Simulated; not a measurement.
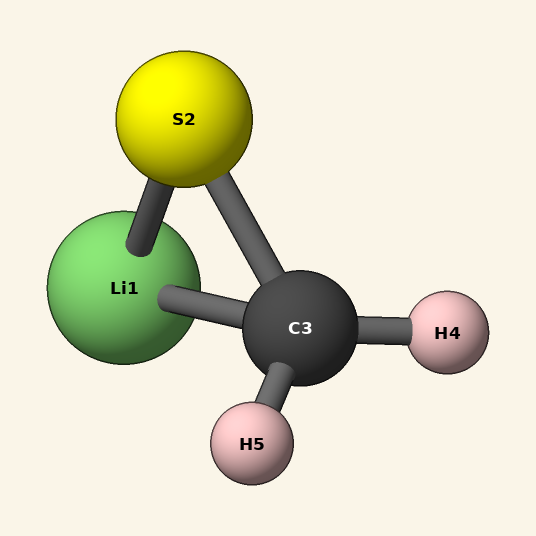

The questions are on Mulliken charges. State: neutral, doublet. Computed geometry: PBE0-D4/def2-TZVP optimisation. No frequency run is at hand to confirm it as a minimum. Properties computed with UKS PBE0-D4/def2-TZVP.

Q: Which atom carries the highest charge (most positive or least negative)?

A: Li1 (0.69 e).

Q: And the lowest?

A: C3 (−0.53 e).

List the Mulliken charges.

```json
{"atom": "Li1", "value (e)": "0.69"}
{"atom": "S2", "value (e)": "−0.46"}
{"atom": "C3", "value (e)": "−0.53"}
{"atom": "H4", "value (e)": "0.15"}
{"atom": "H5", "value (e)": "0.15"}
```

Mulliken values depend strongly on the basis set and can even reverse the polarity of a bond.

Cost: the PBE0-D4/def2-TZVP relaxation behind this (5 atoms in its input) took 23 s (wall time) on 2 threads of Arm Neoverse V1. The host was shared, so the time is rough. The program was a development build.
